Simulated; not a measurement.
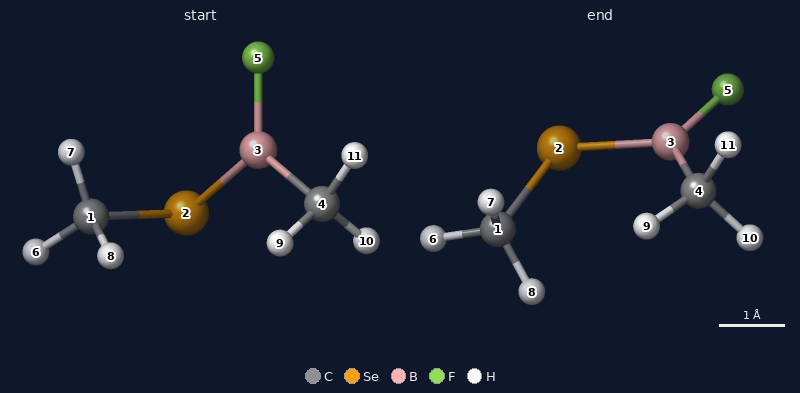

The structure of C₂H₆BFSe (coarse preliminary run) before (left) and after (right) a relaxation, at one scale.

The picture is a ball-and-stick view, seen at a tilt.

The start comes from a force field.

Level of theory: RKS PBE-D4/def2-SVP.

Input file:
```yaml
crystal:
  periodic: [false, false, false]
  atoms:
    - {symbol: C, position_ang: [-1.389400, -0.480700, -1.278400]}
    - {symbol: Se, position_ang: [-1.384700, 1.070000, -0.061800]}
    - {symbol: B, position_ang: [0.011900, 0.196000, 1.046100]}
    - {symbol: C, position_ang: [1.650600, 0.450100, 0.725600]}
    - {symbol: F, position_ang: [-0.330400, -0.670500, 2.142000]}
    - {symbol: H, position_ang: [-2.195300, -0.220300, -2.077000]}
    - {symbol: H, position_ang: [-1.691500, -1.357800, -0.739400]}
    - {symbol: H, position_ang: [-0.407600, -0.554500, -1.776400]}
    - {symbol: H, position_ang: [1.796500, 0.109300, -0.259900]}
    - {symbol: H, position_ang: [1.805500, 1.523800, 0.832500]}
    - {symbol: H, position_ang: [2.199800, -0.122300, 1.467300]}
basis:
  gaussian: {orbitals: def2-SVP}
hamiltonian: {xc: pbe, dispersion: d4}
relax: {f_tol: 0.03, max_steps: 200}
```

Describe what moved and what it gained.

Over 20 accepted moves (23 points after the start) the energy falls by 103.6 kJ/mol. Largest force component: 3.5 eV/Å at the start, 0.0067 eV/Å at the end. The line search rejected the trial steps at points 17, 20, 22 of the run, counted from 0. The largest move after the best rigid fit is that of F5, 1.48 Å. By element the largest moves are F 1.48 Å, H 1.20 Å, Se 1.11 Å, C 0.42 Å, B 0.31 Å. Near-neighbour distances that change, for instance: B3–C4 1.689 → 1.570 Å, B3–F5 1.438 → 1.348 Å, C1–H6 1.164 → 1.105 Å, C4–H9 1.053 → 1.105 Å. Bond angles that change, for instance: C1–Se2–B3 90.0° → 100.7°, B3–C4–H9 105.3° → 115.5°, Se2–B3–F5 121.5° → 114.0°. Among other motions, groups turn about Se2–B3 by about 90°, B3–C4 by about 50°.

The run behind this (11 atoms in its input) needed 54 s (wall time) on 4 threads (processor not recorded). The program was a development build.
